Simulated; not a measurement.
# Antimonene monolayer in a perpendicular field

What dipole does a perpendicular field induce in the antimonene monolayer, and does the gap follow? A positive field points along +c.

Method: plane-wave DFT, PBE-D3(BJ), built-in PAW.

### 1. Starting point

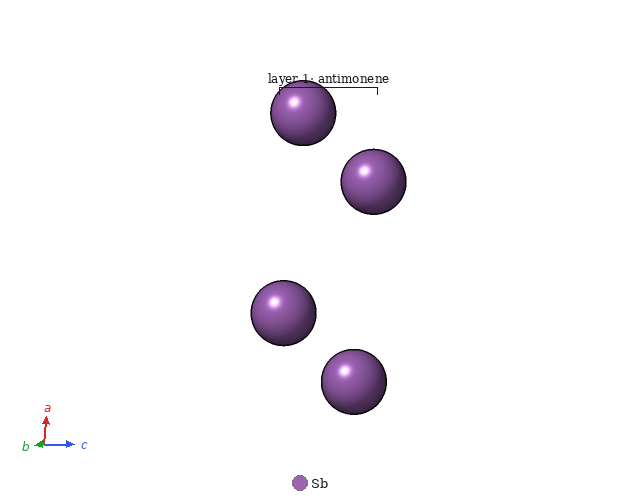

The starting structure, seen from the side, with the c axis across the page (antimony purple). 2×1×1 cells are drawn.

The cell holds 2 atoms: 2 Sb. Cell: a = 4.120 Å, b = 4.120 Å, c = 34.250 Å, α = 90.0°, β = 90.0°, γ = 120.0°. Vacuum lies along c.

### 2. Relaxing the slab

The starting cell is a guess, so the in-plane lattice and the atoms are relaxed first, with the slab cut off from its images along the normal.

Contents of input.yaml:

```yaml
crystal:
  lattice:
    - [4.12, 0.0, 0.0]
    - [-2.06, 3.5680246636, 0.0]
    - [0.0, 0.0, 34.249999999]
  atoms:
    - { symbol: Sb, position: [0.6666666667, 0.3333333333, 0.4759124088] }
    - { symbol: Sb, position: [0.3333333333, 0.6666666667, 0.5240875912] }
  periodic: [true, true, false]
kpoints:
  mp_grid: { grid: [12, 12, 1] }
hamiltonian:
  xc: pbe
  dispersion: d3bj
scf:
  occupations: { method: fermi_dirac, width: 0.05 }
  convergence: { dr2_threshold: 1.0e-09 }
relax:
  f_tol: 0.004
  max_steps: 90
  cell: {}
output:
  write_potential: true
  write_density: true
  volumetric_format: npy
```

On the command line:

```bash
> dft run input.yaml --threads 2 --pin off --max-ram 3072MiB --backend cpu --events-out ev --progress --plain --runs-dir out
```

Numbers of over 12 decimals in the logs are rounded to 6 here.

What it wrote:

```text
Warning: relax.cell: scf.convergence.dr2_threshold = 1e-9 eV is looser than the 1.47359501995e-10 eV advised for a relaxation that steers and ends on the stress (1e-10 eV for each atom of the cell: 2, times the square of relax.cell.stress_2d_tol = 0.05 N/m over 11.6 Å (the atoms' height at the walk's start and 5 Å past either face), 4.292e-2 GPa, over a crystal's default 0.05). What an SCF threshold leaves in a stress goes as its square root, and in the free energy as the threshold itself, and one threshold admits the most on a small cell: [figures from the program's tests cut] Set scf.convergence.dr2_threshold to 1.47359501995e-10 eV or tighter. [rest of the remark cut]
Engine: dft, x86_64-unknown-linux-gnu
Pseudopotentials: kind: paw
Pseudopotential: Sb, paw, valence charge 15, recommended cutoff 420 eV (normal), Sb.paw
Functional definition: PBE
  parameter kappa = 0.804
  parameter beta = 0.066725
  exchange = pbe_x(kappa = kappa, mu = beta*pi^2/3)
  correlation = pbe_c(beta = beta)
Crystal: 2 atoms, lattice volume = 503.484 Å³
Basis set: ecut = 420 eV, 9751 PW (Γ), exchange–correlation on 60×60×480 points (8 copies of the dense FFT grid, shifted against one another)
Bands: 19, of which v1, the nominal top of the filled ones, is band 15 counted from 1 (14 counted from 0)
Symmetry: 12 space group operations
Space group: P-3m1 (ITA 164), of the structure as read, at distance tolerance 8.0e-5 Å
k-points: 19 of 144
Non-local potential: Sb, projectors of the file, l = 0: 2, l = 1: 2, l = 2: 2, l = 3: 2
PAW form: soft (Blöchl's): semilocal exchange-correlation on the pseudo side does not see the compensation charge
PAW one-centre angular grid: Sb, 590 points (default); XC on 64 Gauss nodes
Initial density: superposition of atomic densities (neutral atoms: chi_scale 0, normalization atom), corrected by the library's trained network
Initial wavefunctions: pseudopotential atomic-orbital guess
Functional: x = pbe(κ = 0.804, μ = 0.219515), c = pbe(β = 0.066725)
SCF iter   1: F=—  HF=-12969.282667 eV  |F-HF|=—  |Δ(HF+E_count)|=         —  Δρ=6.14e-4  dr2=3.29e-3  ethr=1.77e-3  ⟨swp⟩=12.5  Hψ=2884  notcnv=0
preconditioner: auto → Resta (q_TF=auto, 1.705 Å⁻¹)  ε∞=1.4  [insulator: Δε(μ)=1.279 eV  Ē_g=7.827 eV  σ=0.050 eV  W_gap=1.00  n_scr=18 (ndim 8)  ℏωp=5.2 eV  f_vac=0.818  D(μ)=0.00/eV (n_scr^D=0)  ε∞_Penn≈1.4  vacuum switching on, ρ_ref=4.4e-3 e/Å³]
SCF iter   2: F=—  HF=-12969.281671 eV  |F-HF|=—  |Δ(HF+E_count)|=   9.96e-4  Δρ=3.62e-4  dr2=9.95e-4  ethr=1.10e-5  ⟨swp⟩=3.2  Hψ=985  notcnv=0
SCF iter   3: F=—  HF=-12969.282325 eV  |F-HF|=—  |Δ(HF+E_count)|=   6.54e-4  Δρ=1.29e-4  dr2=7.33e-5  ethr=3.32e-6  ⟨swp⟩=2.9  Hψ=772  notcnv=0
SCF iter   4: F=—  HF=-12969.282426 eV  |F-HF|=—  |Δ(HF+E_count)|=   1.01e-4  Δρ=3.73e-5  dr2=6.35e-6  ethr=2.44e-7  ⟨swp⟩=3.0  Hψ=762  notcnv=0
SCF iter   5: F=—  HF=-12969.282438 eV  |F-HF|=—  |Δ(HF+E_count)|=   1.15e-5  Δρ=1.06e-5  dr2=7.08e-7  ethr=2.12e-8  ⟨swp⟩=2.9  Hψ=727  notcnv=0
SCF iter   6: F=—  HF=-12969.282453 eV  |F-HF|=—  |Δ(HF+E_count)|=   1.56e-5  Δρ=2.44e-6  dr2=3.30e-8  ethr=2.36e-9  ⟨swp⟩=3.0  Hψ=734  notcnv=0
SCF iter   7: F=—  HF=-12969.282453 eV  |F-HF|=—  |Δ(HF+E_count)|=   2.87e-8  Δρ=3.60e-7  dr2=1.18e-9  ethr=1.10e-10  ⟨swp⟩=3.0  Hψ=762  notcnv=0
SCF iter   8: F=-12969.282453 eV  HF=-12969.282453 eV  |F-HF|=2.64e-10  |Δ(HF+E_count)|=   1.78e-9  Δρ=7.50e-8  dr2=3.82e-11  ethr=3.33e-12  ⟨swp⟩=10.9  Hψ=2283  notcnv=0
SCF 1 converged in 8 iterations: F = -12969.282453 eV  dr2 = 3.82e-11
  greatest PAW one-centre occupation: 0.996 electrons in one spin orbital (limit 2), on the Sb atom at site 1 (counted from 0), in its partial waves of l = 2
relax step   1: F+E_penalty+E_count = -12969.28245339 eV  Δ(F+E_penalty+E_count) = +0.000e0 eV  max|allowed force component| = 1.606e-1 eV/Å  Δτ_max = 0.0000 Å  P = -0.632 N/m  Ω = 503.484 Å³  fix = [c, alpha, beta]  reactions: c -0.000 N/m  (8 SCF iters, accepted)
Crystal: 2 atoms, lattice volume = 497.962 Å³
Basis set: ecut = 420 eV, 9655 PW (Γ), exchange–correlation on 60×60×480 points (8 copies of the dense FFT grid, shifted against one another)
Initial density: handed on by an earlier stage of this run
Initial wavefunctions: those handed on with the density
iter 1 solved again at ethr=6.00e-6 eV; its pass at ethr=3.10e-3 eV (dr2=1.80e-3 eV) is discarded
SCF iter   1: F=—  HF=-12969.284028 eV  |F-HF|=—  |Δ(HF+E_count)|=         —  Δρ=4.42e-4  dr2=1.57e-3  ethr=6.00e-6  ⟨swp⟩=2.6  Hψ=2651  notcnv=0
preconditioner: auto → Resta (q_TF=auto, 1.708 Å⁻¹)  ε∞=1.4  [insulator: Δε(μ)=1.345 eV  Ē_g=7.950 eV  σ=0.050 eV  W_gap=1.00  n_scr=18 (ndim 8)  ℏωp=5.3 eV  f_vac=0.818  D(μ)=0.00/eV (n_scr^D=0)  ε∞_Penn≈1.4  vacuum switching on, ρ_ref=4.6e-3 e/Å³]
SCF iter   2: F=—  HF=-12969.283581 eV  |F-HF|=—  |Δ(HF+E_count)|=   4.47e-4  Δρ=2.32e-4  dr2=1.92e-4  ethr=5.23e-6  ⟨swp⟩=3.2  Hψ=703  notcnv=0
SCF iter   3: F=—  HF=-12969.283552 eV  |F-HF|=—  |Δ(HF+E_count)|=   2.89e-5  Δρ=5.58e-5  dr2=1.60e-5  ethr=6.40e-7  ⟨swp⟩=2.9  Hψ=695  notcnv=0
SCF iter   4: F=—  HF=-12969.283554 eV  |F-HF|=—  |Δ(HF+E_count)|=   2.02e-6  Δρ=1.16e-5  dr2=5.75e-7  ethr=5.33e-8  ⟨swp⟩=3.8  Hψ=740  notcnv=0
SCF iter   5: F=—  HF=-12969.283571 eV  |F-HF|=—  |Δ(HF+E_count)|=   1.70e-5  Δρ=2.13e-6  dr2=2.16e-8  ethr=1.92e-9  ⟨swp⟩=3.6  Hψ=752  notcnv=0
SCF iter   6: F=—  HF=-12969.283571 eV  |F-HF|=—  |Δ(HF+E_count)|=   1.64e-8  Δρ=5.67e-7  dr2=1.03e-9  ethr=7.21e-11  ⟨swp⟩=2.9  Hψ=716  notcnv=0
SCF iter   7: F=-12969.283571 eV  HF=-12969.283571 eV  |F-HF|=6.37e-11  |Δ(HF+E_count)|=   1.76e-9  Δρ=8.19e-8  dr2=2.60e-11  ethr=3.33e-12  ⟨swp⟩=11.3  Hψ=2387  notcnv=0
SCF 2 converged in 7 iterations: F = -12969.283571 eV  dr2 = 2.60e-11
relax step   2: F+E_penalty+E_count = -12969.28357068 eV  Δ(F+E_penalty+E_count) = -1.117e-3 eV  max|allowed force component| = 2.883e-1 eV/Å  Δτ_max = 0.0208 Å  P = -0.054 N/m  Ω = 497.962 Å³  energy of the carried Pulay correction = +1.332e-4 eV  fix = [c, alpha, beta]  reactions: c -0.000 N/m  (7 SCF iters, accepted)
Crystal: 2 atoms, lattice volume = 494.703 Å³
iter 1 solved again at ethr=3.72e-6 eV; its pass at ethr=3.10e-3 eV (dr2=1.12e-3 eV) is discarded
SCF iter   1: F=—  HF=-12969.289924 eV  |F-HF|=—  |Δ(HF+E_count)|=         —  Δρ=3.46e-4  dr2=1.24e-3  ethr=3.72e-6  ⟨swp⟩=3.0  Hψ=2542  notcnv=0
preconditioner: auto → Resta (q_TF=auto, 1.710 Å⁻¹)  ε∞=1.4  [insulator: Δε(μ)=1.240 eV  Ē_g=7.919 eV  σ=0.050 eV  W_gap=1.00  n_scr=18 (ndim 8)  ℏωp=5.3 eV  f_vac=0.816  D(μ)=0.00/eV (n_scr^D=0)  ε∞_Penn≈1.4  vacuum switching on, ρ_ref=4.5e-3 e/Å³]
SCF iter   2: F=—  HF=-12969.289520 eV  |F-HF|=—  |Δ(HF+E_count)|=   4.04e-4  Δρ=1.84e-4  dr2=9.38e-5  ethr=3.72e-6  ⟨swp⟩=3.9  Hψ=755  notcnv=0
SCF iter   3: F=—  HF=-12969.289501 eV  |F-HF|=—  |Δ(HF+E_count)|=   1.98e-5  Δρ=6.28e-5  dr2=1.21e-5  ethr=3.13e-7  ⟨swp⟩=2.9  Hψ=675  notcnv=0
SCF iter   4: F=—  HF=-12969.289498 eV  |F-HF|=—  |Δ(HF+E_count)|=   2.36e-6  Δρ=8.89e-6  dr2=3.21e-7  ethr=4.04e-8  ⟨swp⟩=2.2  Hψ=463  notcnv=0
SCF iter   5: F=—  HF=-12969.289516 eV  |F-HF|=—  |Δ(HF+E_count)|=   1.75e-5  Δρ=9.62e-7  dr2=1.32e-8  ethr=1.07e-9  ⟨swp⟩=3.0  Hψ=729  notcnv=0
SCF iter   6: F=-12969.289516 eV  HF=-12969.289516 eV  |F-HF|=2.98e-10  |Δ(HF+E_count)|=   1.71e-9  Δρ=4.03e-7  dr2=4.33e-10  ethr=3.33e-12  ⟨swp⟩=12.3  Hψ=2619  notcnv=0
SCF 3 converged in 6 iterations: F = -12969.289516 eV  dr2 = 4.33e-10
relax step   3: F+E_penalty+E_count = -12969.28951572 eV  Δ(F+E_penalty+E_count) = -5.945e-3 eV  max|allowed force component| = 2.878e-2 eV/Å  Δτ_max = 0.0166 Å  P = -0.144 N/m  Ω = 494.703 Å³  energy of the carried Pulay correction = +2.125e-4 eV  fix = [c, alpha, beta]  reactions: c -0.000 N/m  (6 SCF iters, accepted)
[...]
relax step   4: F+E_penalty+E_count = -12969.29024641 eV  Δ(F+E_penalty+E_count) = -7.307e-4 eV  max|allowed force component| = 8.753e-3 eV/Å  Δτ_max = 0.0045 Å  P = -0.042 N/m  Ω = 491.425 Å³  energy of the carried Pulay correction = +2.928e-4 eV  fix = [c, alpha, beta]  reactions: c -0.000 N/m  (6 SCF iters, accepted)
[...]
relax step   5: F+E_penalty+E_count = -12969.29029678 eV  Δ(F+E_penalty+E_count) = -5.036e-5 eV  max|allowed force component| = 7.894e-4 eV/Å  Δτ_max = 0.0002 Å  P = -0.003 N/m  Ω = 490.643 Å³  energy of the carried Pulay correction = +3.120e-4 eV  fix = [c, alpha, beta]  reactions: c -0.000 N/m  (4 SCF iters, accepted)
Initial wavefunctions: pseudopotential atomic-orbital guess (no wavefunctions were taken with the density)
iter 1 solved again at ethr=1.42e-6 eV; its pass at ethr=3.10e-3 eV (dr2=4.25e-4 eV) is discarded
SCF iter   1: F=—  HF=-12969.289947 eV  |F-HF|=—  |Δ(HF+E_count)|=         —  Δρ=8.77e-6  dr2=4.70e-8  ethr=1.42e-6  ⟨swp⟩=4.6  Hψ=4144  notcnv=0
eigensolver tolerance schedule: the retry pair's looser diagonalisation over-reported the residual by 9034.29 of it (diagonalisation noise at an unbounded share of the residual, at the tolerance the schedule requests for it); recorded, not acted on — ethr = c·dr2/N_el stays at c = 1.0e-1
preconditioner: auto → Resta (q_TF=auto, 1.712 Å⁻¹)  ε∞=1.4  [insulator: Δε(μ)=1.175 eV  Ē_g=7.924 eV  σ=0.050 eV  W_gap=1.00  n_scr=18 (ndim 8)  ℏωp=5.3 eV  f_vac=0.816  D(μ)=0.00/eV (n_scr^D=0)  ε∞_Penn≈1.4  vacuum switching on, ρ_ref=4.6e-3 e/Å³]
SCF iter   2: F=—  HF=-12969.289967 eV  |F-HF|=—  |Δ(HF+E_count)|=   1.92e-5  Δρ=4.64e-6  dr2=1.42e-8  ethr=1.57e-10  ⟨swp⟩=5.2  Hψ=1108  notcnv=0
SCF iter   3: F=—  HF=-12969.289967 eV  |F-HF|=—  |Δ(HF+E_count)|=   4.53e-8  Δρ=8.02e-7  dr2=2.47e-9  ethr=4.75e-11  ⟨swp⟩=2.6  Hψ=666  notcnv=0
SCF iter   4: F=-12969.289967 eV  HF=-12969.289967 eV  |F-HF|=1.53e-10  |Δ(HF+E_count)|=  9.60e-10  Δρ=2.46e-7  dr2=1.39e-10  ethr=3.33e-12  ⟨swp⟩=17.5  Hψ=3130  notcnv=0
SCF 6 converged in 4 iterations: F = -12969.289967 eV  dr2 = 1.39e-10
relax step   6: F+E_penalty+E_count = -12969.28996665 eV  Δ(F+E_penalty+E_count) = +3.301e-4 eV  max|allowed force component| = 7.154e-4 eV/Å  Δτ_max = 0.0000 Å  P = -0.002 N/m  Ω = 490.643 Å³  fix = [c, alpha, beta]  reactions: c -0.000 N/m  stress off target by 1.96e-3 N/m on what of the cell is left free  SCF on the basis re-selected at this cell (its energy is not comparable with the rows above)  (4 SCF iters)
basis re-selected at this cell: Δ(F+E_penalty+E_count) = +3.301e-4 eV, ΔP = +0.001 N/m vs the last step (what re-selecting the basis moved, of the pressure what is left beyond the Pulay correction that the steps carried, after the strain that the cell walked since its last selection, with what the two solves' SCF thresholds leave and, on support functions, any second-order correction that the steps lacked; it is no m [...]
SCF converged after 4 iterations
Free energy (F): -12969.289967 eV
Harris-Foulkes:  -12969.289967 eV  (|F-HF|=1.53e-10)
Internal energy: -12969.289966 eV  (E = F + TS)
E sigma→0 (E₀):  -12969.289966 eV
Entropy (-TS):   -0.000001 eV (-0.000 meV/atom)
Fermi energy:    -4.134718 eV
--- Per-component energies (eV) ---
  E_band       = -757.497783
  E_kinetic    = 412.964947
  E_local      = -45684.554658  (includes V_loc(G=0)·N_el)
  E_nonlocal   = 724.320867
  E_hartree    = 22484.778128
  E_xc         = -275.933369
  E_vxc        = -191.066718  (∫ρ·V_xc dr)
  E_paw        = -9150.587544  (= ΣΔE_a)
  E_vpaw       = -988.719344  (= ΣTr[D̂ρ^β])
  E_aug_tail   = -0.000003  (compensation charges beyond the density's cutoff)
  E_ewald      = 18520.195024
  E_disp       = -0.473357  (pairwise vdW)
  E_smearing   = -0.000001  (= −TS)
  E_closure    = 0.000000  (closes the sum)
  Σ components = -12969.289967   (vs F -12969.289967, Δ=0.00e0)
--- Forces (eV/Å), atoms counted from 1 ---
  atom   1  Sb     0.00000000     0.00000000     0.00071535
  atom   2  Sb    -0.00000000    -0.00000000    -0.00071535
  max |Σ_I F_I| component: 0.00e0 eV/Å
--- 2D stress c σ (N/m, compression-positive) ---
       -0.001957      -0.000000       0.000000
        0.000000      -0.001957       0.000000
        0.000000       0.000000      -0.000000
  P = ½ c Tr σ = -0.0020 N/m
--- Band table (eV; the first three rows and the last of 19) ---
  k-point 0: bands = [... 11 lower, -11.1811, -5.5094, -4.6929, -4.6929, -3.0280, -1.9088, -1.9088, -0.5437]
  k-point 1: bands = [... 11 lower, -11.1709, -5.4736, -5.4405, -4.8716, -2.5622, -1.9873, -1.7413, -0.4340]
  k-point 2: bands = [... 11 lower, -11.1739, -6.5631, -5.3956, -5.2661, -2.9512, -1.4250, -1.3765, -0.1789]
  k-point 18: bands = [... 11 lower, -13.2789, -8.3764, -6.6493, -6.6493, -3.3739, -1.2021, -1.2021, 1.8355]
  the weakly bound empty levels are not read free of the cell's end (no_gap_told)
--- Relaxed structure (5 steps of the walk, 5 accepted, 1 SCFs on fresh bases) ---
  F+E_penalty+E_count = -12969.28996665 eV   max|allowed force component| = 7.154e-4 eV/Å   (the final SCF, on the basis selected at the relaxed cell)
  cell:  # Å, volume = 490.6427 Å³
    - [4.067121, 0, 0]
    - [-2.033560, 3.522230, 0]
    - [0, 0, 34.249999999]
  atoms:
    - { symbol: Sb, position: [0.666667, 0.333333, 0.475898] }
    - { symbol: Sb, position: [0.333333, 0.666667, 0.524102] }
```

Elapsed: 48 s, on 2 threads of Intel Xeon at 2.70GHz, shared host; peak memory 0.71 GiB; 92 s of CPU time.

Relaxation path:

| step | energy less that of the first step (eV) | largest force component (eV/Å) | volume (Å³) |
| --- | --- | --- | --- |
| 1 | 0.0000 | 0.1606 | 503.48 |
| 2 | -0.0011 | 0.2883 | 497.96 |
| 3 | -0.0071 | 0.0288 | 494.70 |
| 4 | -0.0078 | 0.0088 | 491.43 |
| 5 | -0.0078 | 0.0008 | 490.64 |
| 6* | -0.0075 | 0.0007 | 490.64 |

Relaxation steps marked * repeat the geometry before them on a plane-wave basis chosen anew for their cell, so energy and pressure can jump there.

The run keeps the 12 symmetry operations that it works with, so distortions that break them were not tested.

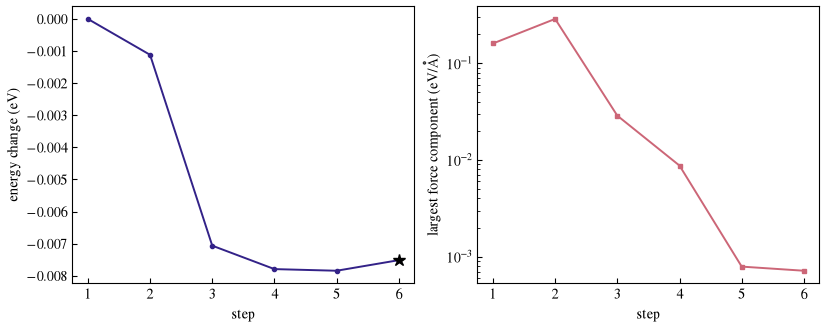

Energy and largest force along the relaxation. Stars mark steps on a basis chosen anew.

```
cell as run  before  after  change
      a (Å)   4.120  4.067  -1.3 %
      b (Å)   4.120  4.067  -1.3 %
```

Final coordinates:

```cif
data_structure
_symmetry_space_group_name_H-M 'P 1'
_symmetry_Int_Tables_number 1
_cell_length_a 4.0671
_cell_length_b 4.0671
_cell_length_c 34.2500
_cell_angle_alpha 90.000
_cell_angle_beta 90.000
_cell_angle_gamma 120.000
_cell_volume 490.64
loop_
_atom_site_label
_atom_site_type_symbol
_atom_site_fract_x
_atom_site_fract_y
_atom_site_fract_z
_atom_site_occupancy
Sb1 Sb 0.66667 0.33333 0.47590 1
Sb2 Sb 0.33333 0.66667 0.52410 1
```

The lattice constant a goes from 4.120 to 4.067 Å.

(Continued in part 2 of 2.)

[Logs are printed without paths, hosts, clocks, repeated set-up lines and the standing remarks that a program may print on its own settings, such as how far it seeks lower states.]

[Hosts, paths, dates, database ids (printed as entryN), source tags and the programs' standing remarks are cut or masked in the printed files.]

[Maps of the electrostatic potential energy from the program leave out the sawtooth potential of an applied field or a dipole correction, so their vacuum need not be flat; planar profiles and work functions include it.]
